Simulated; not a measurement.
Nudged elastic band, with input and output: WH4Cl2F

System: WH4Cl2F, multiplicity 2.
Method: UHF/def2-SVP.

The run did not end well. One setting was made poor on purpose. It belongs to a series of runs on one base structure; here: band between the two ends.

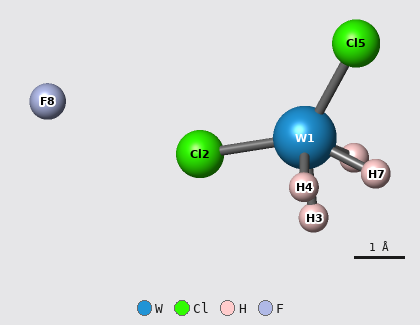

The structure as given in the input (ball-and-stick view, seen at a tilt; atoms are numbered from 1 in the order of the input). Sticks mark near contacts.

What the run reported

| quantity | value |
| --- | --- |
| outcome | stopped at the time limit |
| highest image above the start (band not converged) | 1.608 eV |
| highest image above the end | 0.000 eV |
| hardware | 2 threads of Arm Neoverse V2, 24 GiB of memory available, shared host |
| wall time | 28 min (CPU time 56 min) |
| peak memory | 0.41 GiB |

The run was cut off by its time limit, so the output is incomplete. A deliberately poor setting: straight start.

The input
```yaml
crystal:
  periodic: [false, false, false]
  atoms:
    - { symbol: W, position_ang: [-0.371172, 0.0, 0.210053] }
    - { symbol: Cl, position_ang: [0.438072, 0.0, 2.383536] }
    - { symbol: H, position_ang: [1.229979, 0.0, -0.185152] }
    - { symbol: H, position_ang: [0.234301, 1.417626, -0.392919] }
    - { symbol: Cl, position_ang: [-2.53151, 0.0, -0.626249] }
    - { symbol: H, position_ang: [0.234301, -1.417626, -0.392919] }
    - { symbol: H, position_ang: [0.05002, 0.0, -1.383501] }
    - { symbol: F, position_ang: [0.046009, 0.0, 5.747151] }
magnetization:
  spin_polarized: true
  initial_magnetization: 1
basis:
  gaussian: { orbitals: def2-SVP }
hamiltonian:
  xc: hf
neb:
  order_check: false
  images: 5
  f_tol: 0.05
  max_iterations: 60
  initial_path: linear
  final_atoms:
    - { symbol: W, position_ang: [-0.33845645, 1.214e-05, -0.50144709] }
    - { symbol: Cl, position_ang: [0.6734321, -0.00011827, 3.69030594] }
    - { symbol: H, position_ang: [0.96348409, -7.405e-05, 0.57082705] }
    - { symbol: H, position_ang: [0.42489493, 1.47425258, -0.78335737] }
    - { symbol: Cl, position_ang: [-2.47776653, -2.692e-05, 0.30297415] }
    - { symbol: H, position_ang: [0.42493363, -1.47417443, -0.78350142] }
    - { symbol: H, position_ang: [-0.12304602, 3.609e-05, -2.17157102] }
    - { symbol: F, position_ang: [-0.21747575, 9.285e-05, 5.03576975] }
```

Command:
```bash
dft run input.yaml --threads 2 --pin off --max-ram 3072MiB --backend cpu --events-out ev --progress --plain --runs-dir out
```

Output
```
Engine: dft, aarch64-unknown-linux-gnu
Functional definition: HF
  exchange = exact_x
  correlation = 0
1046 factors; integrals over basis functions are off by at most 4.5e-4 eV
mean field evaluation 1: about -29555.5601 eV, gradient 3.9e1 eV
mean field evaluation 2: about -29555.5661 eV, gradient 3.9e1 eV
mean field evaluation 4: about -29558.4555 eV, gradient 3.2e1 eV
mean field evaluation 8: about -29566.2845 eV, gradient 3.0e1 eV
mean field evaluation 16: about -29569.9063 eV, gradient 1.2e-1 eV
mean field evaluation 32: about -29569.9136 eV, gradient 2.0e-5 eV
mean field evaluation 64: about -29569.9082 eV, gradient 1.2e-2 eV
mean field evaluation 96: about -29569.9025 eV, gradient 3.4e-2 eV
mean field evaluation 128: about -29168.0281 eV, gradient 1.5e2 eV
mean field -29569.91356244 eV, -1086.6742802125 hartree, gradient 7.7e-6 eV, S^2 0.752421; 2 other end points of the search recorded, 0 dependent functions left out
the calculation of the forces begins
reference -29569.91356244 eV, -1086.6742802125 hartree; 31, 30 occupied and 71, 72 virtual orbitals, 1046 factors
1047 factors; integrals over basis functions are off by at most 1.1e-3 eV
mean field evaluation 160: about -29566.0453 eV, gradient 2.1e1 eV
mean field evaluation 192: about -29567.0940 eV, gradient 4.5e-1 eV
mean field evaluation 224: about -29567.0563 eV, gradient 1.1e-1 eV
mean field -29568.30611799 eV, -1086.6152077184 hartree, gradient 2.3e-5 eV, S^2 0.784306; 1 other end points of the search recorded, 0 dependent functions left out
[... from here on the field's lines of each further geometry are left out, up to the last ...]
NEB iter   1: max|band force component| = 6.441e0 eV/Å  barrier→ = 3.6758 eV  barrier← = 2.0683 eV  Δτ_max = 0.2000 Å  (5855 SCF iters)
NEB iter   2: max|band force component| = 4.329e0 eV/Å  barrier→ = 2.9004 eV  barrier← = 1.2929 eV  Δτ_max = 0.2000 Å  (929 SCF iters)
NEB iter   3: max|band force component| = 1.301e0 eV/Å  barrier→ = 2.0552 eV  barrier← = 0.4477 eV  Δτ_max = 0.2000 Å  (934 SCF iters)
NEB iter   4: max|band force component| = 8.189e-1 eV/Å  barrier→ = 2.3085 eV  barrier← = 0.7011 eV  Δτ_max = 0.2000 Å  (1148 SCF iters)
NEB iter   5: max|band force component| = 1.277e0 eV/Å  barrier→ = 2.3340 eV  barrier← = 0.7265 eV  Δτ_max = 0.1027 Å  (1118 SCF iters)
NEB iter   6: max|band force component| = 2.338e0 eV/Å  barrier→ = 2.5045 eV  barrier← = 0.8970 eV  Δτ_max = 0.0504 Å  (1502 SCF iters)
NEB iter   7: max|band force component| = 2.736e0 eV/Å  barrier→ = 2.5494 eV  barrier← = 0.9420 eV  Δτ_max = 0.1010 Å  (977 SCF iters)
NEB iter   8: max|band force component| = 3.857e0 eV/Å  barrier→ = 2.5868 eV  barrier← = 0.9794 eV  Δτ_max = 0.0506 Å  (991 SCF iters)
NEB iter   9: max|band force component| = 3.107e0 eV/Å  barrier→ = 2.5615 eV  barrier← = 0.9541 eV  Δτ_max = 0.0505 Å  (1125 SCF iters)
NEB iter  10: max|band force component| = 2.151e0 eV/Å  barrier→ = 1.9516 eV  barrier← = 0.3442 eV  Δτ_max = 0.1013 Å  (1209 SCF iters)
NEB iter  11: max|band force component| = 1.513e0 eV/Å  barrier→ = 1.8431 eV  barrier← = 0.2357 eV  Δτ_max = 0.0503 Å  (957 SCF iters)
NEB iter  12: max|band force component| = 1.182e0 eV/Å  barrier→ = 1.8460 eV  barrier← = 0.2386 eV  Δτ_max = 0.0999 Å  (967 SCF iters)
NEB iter  13: max|band force component| = 1.769e0 eV/Å  barrier→ = 1.8694 eV  barrier← = 0.2620 eV  Δτ_max = 0.1008 Å  (946 SCF iters)
NEB iter  14: max|band force component| = 2.261e0 eV/Å  barrier→ = 1.8843 eV  barrier← = 0.2769 eV  Δτ_max = 0.2000 Å  (933 SCF iters)
NEB iter  15: max|band force component| = 6.446e0 eV/Å  barrier→ = 1.7610 eV  barrier← = 0.1535 eV  Δτ_max = 0.0998 Å  (859 SCF iters)
NEB iter  16: max|band force component| = 2.572e0 eV/Å  barrier→ = 1.6310 eV  barrier← = 0.0235 eV  Δτ_max = 0.1909 Å  (803 SCF iters)
NEB iter  17: max|band force component| = 2.413e0 eV/Å  barrier→ = 1.6174 eV  barrier← = 0.0100 eV  Δτ_max = 0.0997 Å  (947 SCF iters)
NEB iter  18: max|band force component| = 6.021e0 eV/Å  barrier→ = 1.6125 eV  barrier← = 0.0050 eV  Δτ_max = 0.0486 Å  (1050 SCF iters)
NEB iter  19: max|band force component| = 4.273e0 eV/Å  barrier→ = 1.6098 eV  barrier← = 0.0024 eV  Δτ_max = 0.1025 Å  (968 SCF iters)
NEB iter  20: max|band force component| = 1.598e0 eV/Å  barrier→ = 1.6084 eV  barrier← = 0.0009 eV  Δτ_max = 0.1960 Å  (1111 SCF iters)
NEB iter  21: max|band force component| = 1.284e0 eV/Å  barrier→ = 1.6083 eV  barrier← = 0.0009 eV  Δτ_max = 0.1997 Å  (1189 SCF iters)
NEB iter  22: max|band force component| = 9.588e-1 eV/Å  barrier→ = 1.6093 eV  barrier← = 0.0018 eV  Δτ_max = 0.1994 Å  (1076 SCF iters)
NEB iter  23: max|band force component| = 4.880e-1 eV/Å  barrier→ = 1.6092 eV  barrier← = 0.0017 eV  CI = image 5  Δτ_max = 0.1958 Å  (1312 SCF iters)
NEB iter  24: max|band force component| = 1.126e0 eV/Å  barrier→ = 1.6080 eV  barrier← = 0.0005 eV  CI = image 5  Δτ_max = 0.0986 Å  (1050 SCF iters)
NEB iter  25: max|band force component| = 2.812e-1 eV/Å  barrier→ = 1.6077 eV  barrier← = 0.0003 eV  CI = image 5  Δτ_max = 0.2000 Å  (1244 SCF iters)
NEB iter  26: max|band force component| = 3.896e-1 eV/Å  barrier→ = 1.6076 eV  barrier← = 0.0001 eV  CI = image 5  Δτ_max = 0.0989 Å  (1087 SCF iters)
NEB iter  27: max|band force component| = 2.750e-1 eV/Å  barrier→ = 1.6075 eV  barrier← = 0.0000 eV  CI = image 5  Δτ_max = 0.1007 Å  (1153 SCF iters)
NEB iter  28: max|band force component| = 2.794e-1 eV/Å  barrier→ = 1.6075 eV  barrier← = 0.0001 eV  CI = image 5  Δτ_max = 0.0502 Å  (1158 SCF iters)
NEB iter  29: max|band force component| = 1.751e-1 eV/Å  barrier→ = 1.6075 eV  barrier← = 0.0001 eV  CI = image 5  Δτ_max = 0.0500 Å  (1339 SCF iters)
NEB iter  30: max|band force component| = 1.401e-1 eV/Å  barrier→ = 1.6075 eV  barrier← = 0.0001 eV  CI = image 5  Δτ_max = 0.0500 Å  (1259 SCF iters)
NEB iter  31: max|band force component| = 1.000e-1 eV/Å  barrier→ = 1.6075 eV  barrier← = 0.0001 eV  CI = image 5  Δτ_max = 0.0999 Å  (1131 SCF iters)
NEB iter  32: max|band force component| = 8.967e-2 eV/Å  barrier→ = 1.6075 eV  barrier← = 0.0001 eV  CI = image 5  Δτ_max = 0.1000 Å  (1133 SCF iters)
NEB iter  33: max|band force component| = 1.921e-1 eV/Å  barrier→ = 1.6076 eV  barrier← = 0.0001 eV  CI = image 5  Δτ_max = 0.0500 Å  (855 SCF iters)
NEB iter  34: max|band force component| = 1.645e-1 eV/Å  barrier→ = 1.6076 eV  barrier← = 0.0001 eV  CI = image 5  Δτ_max = 0.0500 Å  (996 SCF iters)
NEB iter  35: max|band force component| = 1.159e-1 eV/Å  barrier→ = 1.6076 eV  barrier← = 0.0001 eV  CI = image 5  Δτ_max = 0.0501 Å  (1053 SCF iters)
NEB iter  36: max|band force component| = 5.969e-2 eV/Å  barrier→ = 1.6076 eV  barrier← = 0.0002 eV  CI = image 5  Δτ_max = 0.1004 Å  (1045 SCF iters)
NEB iter  37: max|band force component| = 2.913e-1 eV/Å  barrier→ = 1.6076 eV  barrier← = 0.0002 eV  CI = image 5  Δτ_max = 0.0504 Å  (967 SCF iters)
NEB iter  38: max|band force component| = 3.709e-1 eV/Å  barrier→ = 1.6076 eV  barrier← = 0.0002 eV  CI = image 5  Δτ_max = 0.0250 Å  (890 SCF iters)
NEB iter  39: max|band force component| = 1.926e-1 eV/Å  barrier→ = 1.6076 eV  barrier← = 0.0002 eV  CI = image 5  Δτ_max = 0.0503 Å  (841 SCF iters)
NEB iter  40: max|band force component| = 2.478e-1 eV/Å  barrier→ = 1.6076 eV  barrier← = 0.0002 eV  CI = image 5  Δτ_max = 0.0504 Å  (1118 SCF iters)
NEB iter  41: max|band force component| = 2.748e-1 eV/Å  barrier→ = 1.6077 eV  barrier← = 0.0002 eV  CI = image 5  Δτ_max = 0.0988 Å  (1035 SCF iters)
NEB iter  42: max|band force component| = 2.482e-1 eV/Å  barrier→ = 1.6077 eV  barrier← = 0.0002 eV  CI = image 5  Δτ_max = 0.0982 Å  (1013 SCF iters)
NEB iter  43: max|band force component| = 2.101e-1 eV/Å  barrier→ = 1.6077 eV  barrier← = 0.0002 eV  CI = image 5  Δτ_max = 0.0980 Å  (1185 SCF iters)
NEB iter  44: max|band force component| = 1.554e-1 eV/Å  barrier→ = 1.6077 eV  barrier← = 0.0002 eV  CI = image 5  Δτ_max = 0.1001 Å  (1010 SCF iters)
NEB iter  45: max|band force component| = 1.101e-1 eV/Å  barrier→ = 1.6077 eV  barrier← = 0.0003 eV  CI = image 5  Δτ_max = 0.1999 Å  (1003 SCF iters)
NEB iter  46: max|band force component| = 4.096e-1 eV/Å  barrier→ = 1.6077 eV  barrier← = 0.0003 eV  CI = image 5  Δτ_max = 0.1004 Å  (1025 SCF iters)
NEB iter  47: max|band force component| = 4.778e-1 eV/Å  barrier→ = 1.6077 eV  barrier← = 0.0003 eV  CI = image 5  Δτ_max = 0.0500 Å  (1145 SCF iters)
NEB iter  48: max|band force component| = 1.961e-1 eV/Å  barrier→ = 1.6077 eV  barrier← = 0.0003 eV  CI = image 5  Δτ_max = 0.0995 Å  (1121 SCF iters)
NEB iter  49: max|band force component| = 1.756e-1 eV/Å  barrier→ = 1.6077 eV  barrier← = 0.0003 eV  CI = image 5  Δτ_max = 0.1009 Å  (1067 SCF iters)
NEB iter  50: max|band force component| = 6.323e-2 eV/Å  barrier→ = 1.6078 eV  barrier← = 0.0003 eV  CI = image 5  Δτ_max = 0.1635 Å  (1154 SCF iters)
NEB iter  51: max|band force component| = 8.576e-2 eV/Å  barrier→ = 1.6078 eV  barrier← = 0.0003 eV  CI = image 5  Δτ_max = 0.0819 Å  (954 SCF iters)
NEB iter  52: max|band force component| = 1.055e-1 eV/Å  barrier→ = 1.6078 eV  barrier← = 0.0003 eV  CI = image 5  Δτ_max = 0.0408 Å  (957 SCF iters)
NEB iter  53: max|band force component| = 9.912e-2 eV/Å  barrier→ = 1.6078 eV  barrier← = 0.0004 eV  CI = image 5  Δτ_max = 0.0408 Å  (865 SCF iters)
NEB iter  54: max|band force component| = 1.668e-1 eV/Å  barrier→ = 1.6078 eV  barrier← = 0.0004 eV  CI = image 5  Δτ_max = 0.0203 Å  (946 SCF iters)
the calculation of the forces begins
reference -29568.30573447 eV, -1086.6151936242 hartree; 31, 30 occupied and 71, 72 virtual orbitals, 1046 factors
NEB iter  55: max|band force component| = 9.080e-2 eV/Å  barrier→ = 1.6078 eV  barrier← = 0.0004 eV  CI = image 5  Δτ_max = 0.0203 Å  (936 SCF iters)
these checks for a lower state are left out or cut short: starts, cluster_reference, orbital_swaps, neighbouring_geometries, increment
1046 factors; integrals over basis functions are off by at most 5.1e-4 eV
mean field evaluation 8160: about -29569.9472 eV, gradient 3.0e0 eV
```

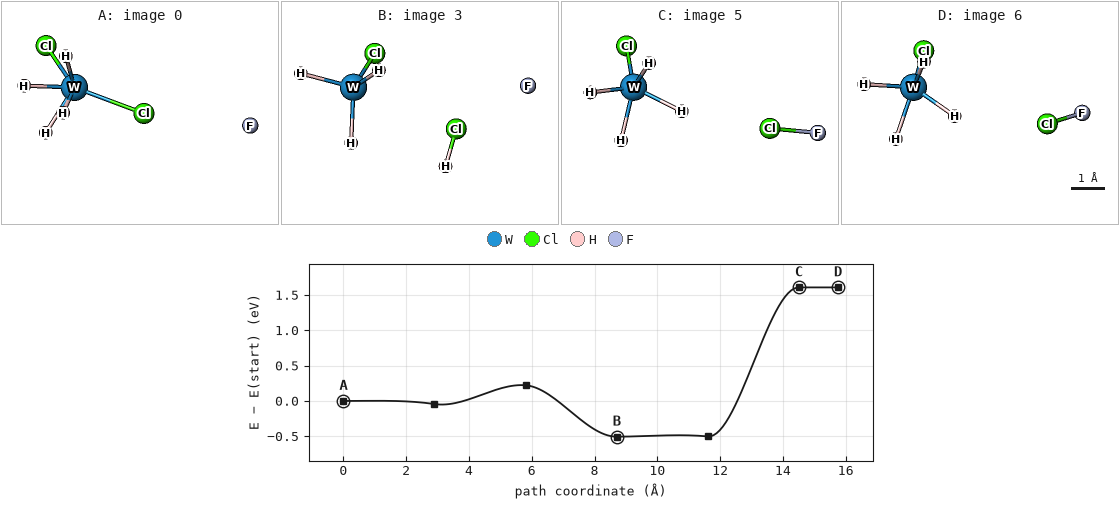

Images of the last band (counted from 0; ball-and-stick, seen at a tilt) above the energy along the path; the line is a cubic interpolation that uses the forces. The highest image is number 5, 1.608 eV above the start and 0.000 eV above the end (the climbing image); the end lies 1.607 eV above the start. A further maximum stands at image 2, 0.222 eV from the start. The path is 15.75 Å long. The band had not converged after 55 iterations.

```
mean field -29569.95839266 eV, -1086.6759276925 hartree, gradient 3.3e-8 eV, S^2 0.752613; 0 other end points of the search recorded, 0 dependent functions left out
the calculation of the forces begins
reference -29569.95839266 eV, -1086.6759276925 hartree; 31, 30 occupied and 71, 72 virtual orbitals, 1046 factors
these checks for a lower state are left out or cut short: starts, cluster_reference, orbital_swaps, neighbouring_geometries, increment
1050 factors; integrals over basis functions are off by at most 5.7e-4 eV
Unfinished report: {"positions_ang":[[-0.640262331337228,-0.0006858380133810687,-0.5097852455788804],[1.0913545886341733,0.0003216922274427681,3.540568569950532],[0.4974796164022049,-0.007209896738411593,0.7400922699651376],[0.14627415067686259,1.4723355985781963,-0.7215227158351907],[-2.8622608101307176,-0.00042560057749629573,0.02066916335320024],[0.14399987406399598,-1.4732211716011794,-0.7319519997586017],[-0.19820680179276004,0.0036947125261641164,-2.132694067012905],[1.1516217134834694,0.005190503598664381,5.154624024916704]],"unchecked":["starts","cluster_reference","orbital_swaps","neighbouring_geometries","increment"],"mean_field":{"relativity":"none","state":{"energy":{"ev":-29568.3057344674,"hartree":-1086.6151936242095},"converged":true,"gradient_ev":0.000018012139305651663,"stability":{"kind":"minimum","curvature_ev":2.6522105934806013},"curvature_floor_ev":0.00030000000000000003,"spin_squared":0.7842465000696137},"others":[],"fillings":{"estimated":0,"unestimated":0,"tried":0,"untried":0,"excluded_magnetic_sites":0},"n_dropped_functions":0,"n_trapped_functions":0,"passes":{"evaluations":3,"products":81},"factors":{"origin":"Cholesky decomposition","count":1046,"bound_ev":0.0011218337166716567},"gradient_stop_ev":0.00007956631780441804,"reference_kind":"stationary","symmetry":{"irreps":["A"],"axes":[[0.9833896300474535,-0.000759163503144206,-0.18150553486301094],[0.18150584206047413,0.00035691282816142743,0.983389801610303],[-0.0006817719929718537,-0.9999996481419423,0.000488776984944625]],"occupied":[{"A":31},{"A":30}]},"held":{"pivots":1044,"left_out":2,"joined":2},"density_repulsion":{"missed_ev":0.000026880790253370727,"excess_ev":2.002538593762109e-7,"most_excess_ev":0.0001647,"are_drawn_again":false,"n_first_factors":1046,"energy_change_ev":0.0,"n_dropped_ends":0}},"factors":{"origin":"Cholesky decomposition","count":1046,"bound_ev":0.0011218337166716567},"n_frozen":0,"n_occupied":[31,30],"n_virtual":[71,72],"reference":{"ev":-29568.3057344674,"hartree":-1086.6151936242095},"total":{"ev":-29568.3057344674,"hartree":-1086.6151936242095},"forces_ev_per_angstrom":[[-0.012301392177682224,0.00038945485534746795,0.005662307568158153],[-0.0003610597672530864,0.000012240559114125406,-0.0006455249134244495],[0.0029280607610215155,0.00017289630062861683,-0.002446262559888337],[0.0026427971155644483,-0.0008750662067888678,-0.0006215015166262137],[0.002863736005998785,-0.000010062343374328304,-0.0003244423433535397],[0.0028142233087524514,0.00011684994259149416,-0.0007079238770514966],[0.001934328953001148,0.00018917790711770455,-0.0017106626310569128],[-0.0005206942007956027,4.508985131541653e-6,0.0007940102714975862]],"charge_distribution":{"dipole_moment_e_ang":[-0.15462997723354935,-0.0008578176028342856,-0.32839060709810486],"mulliken_charges_e":[1.2124882072823198,0.3480918395533372,-0.2636531312064676,-0.2086380757174504,-0.3373380410166824,-0.20836029473083828,-0.20021299307584517,-0.3423775110883902],"lowdin_charges_e":[0.06275738807092246,0.2854578726126604,-0.11098355783045233,-0.08195982116810918,0.2555694474251311,-0.08179576845771863,-0.07780391727302138,-0.2512416433794282]},"n_threads":2,"memory_gib":2.556818182580173,"seconds":{"hamiltonian":1.62274729,"orbitals":0.0,"second_order":0.0,"solver_start":0.0,"cycles":0.0,"cycle":0.0,"perturbative":0.0,"full_ci_increment":0.0,"forces":0.0}}
this run last wrote the band of iteration 55 to [file]
Error: SIGTERM received: run cancelled behind 8178 evaluations of the mean field
```

The last band as extended XYZ (Å, eV, eV/Å)
```
8
Properties=species:S:1:pos:R:3:forces:R:3 image=0 energy=-29569.91356
W    -0.3712    0.0000    0.2101    0.0038   0.0000   0.0080
Cl    0.4381    0.0000    2.3835   -0.0031   0.0000  -0.0016
H     1.2300    0.0000   -0.1852    0.0044   0.0000  -0.0041
H     0.2343    1.4176   -0.3929   -0.0001  -0.0024   0.0007
Cl   -2.5315    0.0000   -0.6262   -0.0006   0.0000   0.0020
H     0.2343   -1.4176   -0.3929   -0.0001   0.0024   0.0007
H     0.0500    0.0000   -1.3835   -0.0025   0.0000  -0.0078
F     0.0460    0.0000    5.7472   -0.0018   0.0000   0.0020
8
Properties=species:S:1:pos:R:3:forces:R:3 image=1 energy=-29569.95702
W    -0.0978    0.1566    0.5342    0.0654   0.0229   0.0075
Cl    1.5037    0.7341    2.1125    0.0340   0.0153  -0.0299
H     1.2020   -0.0301   -0.4640    0.0233  -0.0088   0.0785
H     0.1456    1.3225   -0.6151   -0.0201  -0.0131   0.0314
Cl   -2.4090    0.1040    0.6047   -0.0798   0.0123   0.0136
H     0.2841   -1.4074    0.1429    0.0177  -0.0064   0.0019
H    -0.3393   -0.2820   -1.0305   -0.0337  -0.0157  -0.0818
F    -0.9593   -0.5976    4.0754   -0.0069  -0.0065  -0.0212
8
Properties=species:S:1:pos:R:3:forces:R:3 image=2 energy=-29569.69124
W    -0.8571    0.0418   -0.3129   -0.0181   0.0065  -0.0105
Cl    2.3518    0.6520    2.1113    0.0143   0.0022   0.0019
H     2.5169   -0.2489    1.2276    0.0277  -0.0113   0.0536
H    -0.1696    1.5983   -0.3759   -0.0090   0.0019   0.0039
Cl   -2.9126    0.0293    0.7340   -0.0106  -0.0034   0.0129
H     0.2731   -1.1434    0.1574    0.0073   0.0104  -0.0070
H    -0.8322   -0.5668   -1.8941   -0.0239  -0.0117  -0.0380
F    -1.0404   -0.3623    3.7126    0.0122   0.0055  -0.0167
8
Properties=species:S:1:pos:R:3:forces:R:3 image=3 energy=-29570.41914
W    -0.5585   -0.0852   -0.7446   -0.0067  -0.0072   0.0060
Cl    1.1285   -0.0156    2.2291    0.0187   0.0118  -0.0104
H     2.1027    0.6691    1.7748   -0.0208  -0.0095   0.0135
H     0.5872    1.1911   -0.7612    0.0036  -0.0014   0.0015
Cl   -2.3803    0.1412    0.6730    0.0031   0.0025  -0.0027
H     0.2697   -1.5788   -0.6709    0.0013   0.0012  -0.0034
H    -1.1317   -0.0771   -2.3504   -0.0014   0.0017  -0.0008
F    -0.6876   -0.2446    5.2102    0.0023   0.0007  -0.0036
8
Properties=species:S:1:pos:R:3:forces:R:3 image=4 energy=-29570.41549
W    -0.6106   -0.0032   -1.0555    0.0008   0.0007   0.0046
Cl    0.0704    0.0286    2.4135    0.0355  -0.0003   0.0461
H     1.3120    0.0412    2.7022   -0.0448  -0.0015  -0.0523
H     0.3649    1.3831   -0.8209   -0.0107   0.0044   0.0009
Cl   -2.6808   -0.0077   -0.0077   -0.0039   0.0006  -0.0061
H     0.3737   -1.3812   -0.8098   -0.0098  -0.0036   0.0021
H    -0.8710   -0.0103   -2.7422    0.0299  -0.0006   0.0179
F     1.3713   -0.0506    5.6804    0.0031   0.0005  -0.0131
8
Properties=species:S:1:pos:R:3:forces:R:3 image=5 energy=-29568.30573
W    -0.6403   -0.0007   -0.5098   -0.0123   0.0004   0.0057
Cl    1.0914    0.0003    3.5406   -0.0004   0.0000  -0.0006
H     0.4975   -0.0072    0.7401    0.0029   0.0002  -0.0024
H     0.1463    1.4723   -0.7215    0.0026  -0.0009  -0.0006
Cl   -2.8623   -0.0004    0.0207    0.0029   0.0000  -0.0003
H     0.1440   -1.4732   -0.7320    0.0028   0.0001  -0.0007
H    -0.1982    0.0037   -2.1327    0.0019   0.0002  -0.0017
F     1.1516    0.0052    5.1546   -0.0005   0.0000   0.0008
8
Properties=species:S:1:pos:R:3:forces:R:3 image=6 energy=-29568.30612
W    -0.5414    0.0000   -0.4380   -0.0038   0.0000  -0.0024
Cl    1.1950   -0.0001    3.5091    0.0013   0.0000   0.0061
H     0.9295   -0.0001    0.3874    0.0008   0.0000   0.0055
H     0.1602    1.4743   -0.8504   -0.0009  -0.0004  -0.0025
Cl   -2.5050    0.0000    0.7316   -0.0003   0.0000  -0.0010
H     0.1602   -1.4742   -0.8505   -0.0009   0.0004  -0.0025
H    -0.6244    0.0000   -2.1199    0.0021   0.0000   0.0009
F     0.5558    0.0001    4.9907    0.0018   0.0000  -0.0041
```
